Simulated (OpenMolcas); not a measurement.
**A workflow on SiH (SMILES [SiH])**

Wanted: a series of 9 runs (ROHF/cc-pVDZ, CASSCF(5,5)/cc-pVDZ, CASPT2(5,5)/cc-pVDZ, CASPT2[IPEA 0](5,5)/cc-pVDZ, SC-NEVPT2(5,5)/cc-pVDZ, PC-NEVPT2(5,5)/cc-pVDZ, MC-PDFT[tPBE](5,5)/cc-pVDZ, MRCI(5,5)/cc-pVDZ, and more) of SiH. 

The calculation is run with OpenMolcas 26.06.

1 further run of the same task is left out (set aside as unsound or not needed).

### Step 1. Starting point

SiH: 2 atoms, total charge 0, spin state doublet. As SMILES, `[SiH]`. The Si1–H2 distance was set to 1.915 Å, away from the relaxed value.

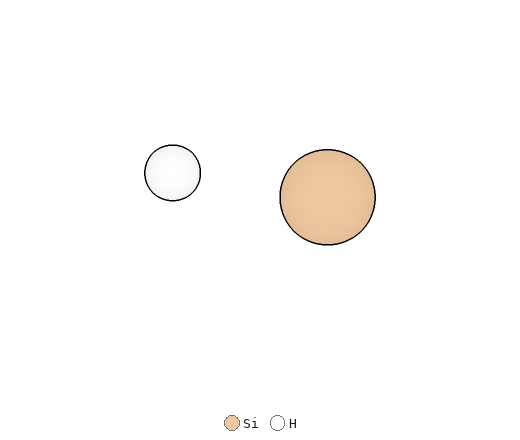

The structure, seen from a chosen angle (silicon light orange, hydrogen white).

### Step 2. The energy at ROHF/cc-pVDZ (run 1)

step1.inp

```
&GATEWAY
 BASLIB=$CurrDir
 COORD
 2
 bohr
 Si     0.00000000     0.00000000    -0.73786246
 H      0.00000000     0.00000000     2.88020718
 BASIS=cc-pVDZ
 GROUP=NoSym

&SEWARD

&SCF
 UHF
 SPIN=2
 PRORBITALS=1 1

&RASSCF
 FILEORB=$Project.UnaOrb
 SPIN=2
 NACTEL=1 0 0
 INACTIVE=7
 RAS2=1
 OUTORBITALS=Canonical
 ORBLISTING=Nothing
```

The basis set cc-pVDZ is read from a file made from the Basis Set Exchange's data (not shown).

Started as:

```bash
export MOLCAS_MEM=1860
pymolcas step1.inp > step1.log
```

What it wrote:

```text
--- Start Module: gateway ---
[...]
--- Stop Module: gateway /rc=_RC_ALL_IS_WELL_ ---
[...]
      Basis functions           23
[...]
--- Start Module: scf ---
[...]
       Convergence after  11 Iterations
[...]
::    Total SCF energy                               -289.4027301096
[...]
      Total spin, S                                     0.5084230505
[...]
--- Stop Module: scf /rc=_RC_ALL_IS_WELL_ ---
--- Start Module: rasscf ---
[...]
      Number of active orbitals                  1
[...]
      Spin quantum number                      0.5
[...]
      Active orbitals                            1
[...]
      Number of CSFs                             1
[...]
      Number of root(s) required                 1
[...]
      Convergence after  7 iterations
[...]
      printout of CI-coefficients larger than  0.05 for root  1
      energy=    -289.398522
      conf/sym  1     Coeff  Weight
             1  u   1.00000 1.00000
      Natural orbitals and occupation numbers for root  1
      sym 1:   1.000000
      ************************************************************************************************************************
      *                                                    Final results                                                     *
[...]
::    RASSCF root number  1 Total energy:   -289.39852239
[...]
      Total electronic charge=   15.000000
      Total            charge=   -0.000000
[...]
      Dipole Moment (debye):
      Origin of the operator (angstrom)=    0.0000    0.0000   -0.3239
                   X= -1.1605E-12               Y= -5.1822E-13               Z= -9.5421E-01           Total=  9.5421E-01
      Quadrupole Moment (debye*angstrom):
[...]
--- Stop Module: rasscf /rc=_RC_ALL_IS_WELL_ ---
[...]
```

Wall time 2.3 s (1 thread of Arm Neoverse V1, shared host); peak memory 0.37 GiB.

### Step 3. A single-point energy at CASSCF(5,5)/cc-pVDZ (run 2)

step2.input

```
&GATEWAY
  BasLib = $CurrDir
  Coord
  2
  bohr
  Si     0.00000000     0.00000000    -0.73786246
  H      0.00000000     0.00000000     2.88020718
  Basis = cc-pVDZ
  Group = NoSym

&SEWARD

&RASSCF
  FileOrb = $CurrDir/step1.RasOrb
  Spin = 2
  Nactel = 5 0 0
  Inactive = 5
  Ras2 = 5
  OrbListing = Nothing
```

The basis set cc-pVDZ is read from a file made from the Basis Set Exchange's data (not shown).

Started as:

```bash
export MOLCAS_MEM=1860
pymolcas step2.input > step2.log
```

What it wrote:

```text
--- Start Module: gateway ---
[...]
--- Stop Module: gateway /rc=_RC_ALL_IS_WELL_ ---
--- Start Module: seward ---
[...]
      Basis functions           23
--- Stop Module: seward /rc=_RC_ALL_IS_WELL_ ---
--- Start Module: rasscf ---
[...]
      Number of active orbitals                  5
[...]
      Spin quantum number                      0.5
[...]
      Active orbitals                            5
[...]
      Number of CSFs                            75
[...]
      Number of root(s) required                 1
[...]
      Convergence after 13 iterations
[...]
      printout of CI-coefficients larger than  0.05 for root  1
      energy=    -289.439257
      conf/sym  11111     Coeff  Weight
             1  22u00  -0.96897 0.93891
            30  20u20  -0.10755 0.01157
            33  20u02  -0.13158 0.01731
            34  udu20  -0.11049 0.01221
            37  udu02   0.08980 0.00806
            38  02u20  -0.05959 0.00355
[...]
      Natural orbitals and occupation numbers for root  1
      sym 1:   1.960337   1.919321   1.000000   0.056679   0.063664
      ************************************************************************************************************************
      *                                                    Final results                                                     *
[...]
::    RASSCF root number  1 Total energy:   -289.43925688
[...]
      Total electronic charge=   15.000000
      Total            charge=   -0.000000
[...]
      Dipole Moment (debye):
      Origin of the operator (angstrom)=    0.0000    0.0000   -0.3239
                   X=  3.0843E-13               Y=  4.4294E-13               Z= -6.7617E-01           Total=  6.7617E-01
      Quadrupole Moment (debye*angstrom):
[...]
--- Stop Module: rasscf /rc=_RC_ALL_IS_WELL_ ---
[...]
```

It took 1.9 s on 1 thread of Arm Neoverse V1, shared host; peak memory 0.37 GiB.

Runs 3 to 4 aren't shown in full; the table further down has their settings and results.

### Step 4. The energy at SC-NEVPT2(5,5)/cc-pVDZ (run 5)

step5.inp

```
&GATEWAY
BasLib=$CurrDir
Coord
2
bohr
Si     0.00000000     0.00000000    -0.73786246
H      0.00000000     0.00000000     2.88020718
Basis=cc-pVDZ
Group=NoSym
&SEWARD
&RASSCF
FileOrb=$CurrDir/step2.RasOrb
Spin=2
Nactel=5 0 0
Inactive=5
Ras2=5
OrbListing=Nothing
&CASPT2
SC-NEVPT2
Frozen=5
```

The basis set cc-pVDZ is read from a file made from the Basis Set Exchange's data (not shown).

Started as:

```bash
export MOLCAS_MEM=1860
pymolcas step5.inp > step5.log
```

What it wrote:

```text
--- Start Module: gateway ---
[...]
--- Stop Module: gateway /rc=_RC_ALL_IS_WELL_ ---
[...]
      Basis functions           23
[...]
--- Start Module: rasscf ---
[...]
      Number of active orbitals                  5
[...]
      Spin quantum number                      0.5
[...]
      Active orbitals                            5
[...]
      Number of CSFs                            75
[...]
      Number of root(s) required                 1
[...]
      Convergence after  4 iterations
[...]
      printout of CI-coefficients larger than  0.05 for root  1
      energy=    -289.439257
      conf/sym  11111     Coeff  Weight
             1  22u00  -0.96897 0.93891
            30  20u20  -0.10755 0.01157
            33  20u02  -0.13158 0.01731
            34  udu20  -0.11049 0.01221
            37  udu02   0.08980 0.00806
            38  02u20  -0.05959 0.00355
[...]
      Natural orbitals and occupation numbers for root  1
      sym 1:   1.960337   1.919321   1.000000   0.056678   0.063664
      ************************************************************************************************************************
      *                                                    Final results                                                     *
[...]
::    RASSCF root number  1 Total energy:   -289.43925688
[...]
      Total electronic charge=   15.000000
      Total            charge=   -0.000000
[...]
      Dipole Moment (debye):
      Origin of the operator (angstrom)=    0.0000    0.0000   -0.3239
                   X=  3.1331E-13               Y=  4.3545E-13               Z= -6.7618E-01           Total=  6.7618E-01
      Quadrupole Moment (debye*angstrom):
[...]
--- Stop Module: rasscf /rc=_RC_ALL_IS_WELL_ ---
--- Start Module: caspt2 ---
[...]
 ###    WARNING: User changed nr of frozen orbitals.                         ###
 ###############################################################################
[...]
      E2 (Variational):          -0.0424306712
[...]
      E2 (Variational):          -0.0419483829
      Total energy:            -289.4812052678
[...]
      Reference weight:           0.97542
[...]
::    SC-NEVPT2 Root  1     Total energy:   -289.48120527
[...]
--- Stop Module: caspt2 /rc=_RC_ALL_IS_WELL_ ---
[...]
```

Run time: 1.8 s. Hardware: 1 thread of Arm Neoverse V1, shared host; peak memory 0.37 GiB.

Runs 6 to 8 aren't shown in full; the table further down has their settings and results.

### Step 5. A single-point energy at MRACPF(5,5)/cc-pVDZ (run 9)

step9.input

```
* HSi MR-ACPF

&GATEWAY
  BASLIB=$CurrDir
  COORD
  2
  bohr
  Si     0.00000000     0.00000000    -0.73786246
  H      0.00000000     0.00000000     2.88020718
  BASIS=cc-pVDZ
  GROUP=NoSym

&SEWARD

&RASSCF
  FILEORB=$CurrDir/step2.RasOrb
  SPIN=2
  NACTEL=5 0 0
  INACTIVE=5
  RAS2=5
  ORBLISTING=Nothing

&MOTRA
  LUMORB
  FROZEN=5

&GUGA
  ELECTRONS=5
  SPIN=2
  INACTIVE=0
  ACTIVE=5
  CIALL=1

&MRCI
  ACPF
```

The basis set cc-pVDZ is read from a file made from the Basis Set Exchange's data (not shown).

Started as:

```bash
export MOLCAS_MEM=1860
pymolcas step9.input > step9.log
```

What it wrote:

```text
--- Start Module: gateway ---
[...]
--- Stop Module: gateway /rc=_RC_ALL_IS_WELL_ ---
[...]
      Basis functions           23
[...]
      Number of active orbitals                  5
[...]
      Spin quantum number                      0.5
[...]
      Active orbitals                            5
[...]
      Number of CSFs                            75
[...]
      Number of root(s) required                 1
[...]
      Convergence after  4 iterations
[...]
      printout of CI-coefficients larger than  0.05 for root  1
      energy=    -289.439257
      conf/sym  11111     Coeff  Weight
             1  22u00  -0.96897 0.93891
            30  20u20  -0.10755 0.01157
            33  20u02  -0.13158 0.01731
            34  udu20  -0.11049 0.01221
            37  udu02   0.08980 0.00806
            38  02u20  -0.05959 0.00355
[...]
      Natural orbitals and occupation numbers for root  1
      sym 1:   1.960337   1.919321   1.000000   0.056678   0.063664
      ************************************************************************************************************************
      *                                                    Final results                                                     *
[...]
::    RASSCF root number  1 Total energy:   -289.43925688
[...]
      Dipole Moment (debye):
      Origin of the operator (angstrom)=    0.0000    0.0000   -0.3239
                   X=  3.1331E-13               Y=  4.3545E-13               Z= -6.7618E-01           Total=  6.7618E-01
      Quadrupole Moment (debye*angstrom):
[...]
      *** WARNING: Default frozen orbitals is overwritten by user input.
      *** Default values:   2
[...]
--- Start Module: guga ---
[...]
--- Stop Module: guga /rc=_RC_ALL_IS_WELL_ ---
--- Start Module: mrci ---
[...]
       USE THE DEFAULT ACPF G-VALUE GFAC=  0.40000000000000002
[...]
    MR ACPF CALCULATION.
[...]
            REFERENCE CI ENERGY:  -289.43925688
[...]
        ACPF CORRELATION ENERGY:    -0.05982614
                    ACPF ENERGY:  -289.49908303
[...]
      Total electronic charge=   15.000000
      Total            charge=   -0.000000
[...]
  ACPF State   1     Total energy:   -289.49908303
[...]
--- Stop Module: mrci /rc=_RC_ALL_IS_WELL_ ---
[...]
```

Wall time 1.9 s (1 thread of Arm Neoverse V1, shared host); peak memory 0.37 GiB.

### Step 6. The series

| run | level | active rule | inactive | energy (Eh) | dipole moment (D) of the reference | wall time |
| --- | --- | --- | --- | --- | --- | --- |
| 1 | ROHF/cc-pVDZ | – | – | -289.398522 | 0.95 | 2.3 s |
| 2 | CASSCF(5,5)/cc-pVDZ | full valence | 5 | -289.439257 | 0.68 | 1.9 s |
| 3 | CASPT2(5,5)/cc-pVDZ | full valence | 5 | -289.482727 | 0.68 | 1.8 s |
| 4 | CASPT2[IPEA 0](5,5)/cc-pVDZ | full valence | 5 | -289.486849 | 0.68 | 1.8 s |
| 5 | SC-NEVPT2(5,5)/cc-pVDZ | full valence | 5 | -289.481205 | 0.68 | 1.8 s |
| 6 | PC-NEVPT2(5,5)/cc-pVDZ | full valence | 5 | -289.481688 | 0.68 | 1.8 s |
| 7 | MC-PDFT[tPBE](5,5)/cc-pVDZ | full valence | 5 | -289.804463 | 0.68 | 1.9 s |
| 8 | MRCI(5,5)/cc-pVDZ | full valence | 5 | -289.497382 | 0.68 | 1.9 s |
| 9 | MRACPF(5,5)/cc-pVDZ | full valence | 5 | -289.499083 | 0.68 | 1.9 s |

### Step 7. Results

```
                                                  quantity          value
                  run 9, MRACPF(5,5)/cc-pVDZ: total energy  -289.49908 Eh
run 9, MRACPF(5,5)/cc-pVDZ: dipole moment (CASSCF density)         0.68 D
```

What this shows: Below the ROHF energy at the same shape and in the same basis (cc-pVDZ): CASSCF(5,5) -40.7 mEh; CASPT2(5,5) -84.2 mEh; CASPT2[IPEA 0](5,5) -88.3 mEh; SC-NEVPT2(5,5) -82.7 mEh; PC-NEVPT2(5,5) -83.2 mEh; MRCI(5,5) -98.9 mEh. Active-space methods hold only the correlation inside their space unless a perturbation or CI step follows. All runs together took 17 s, the longest 2.3 s.
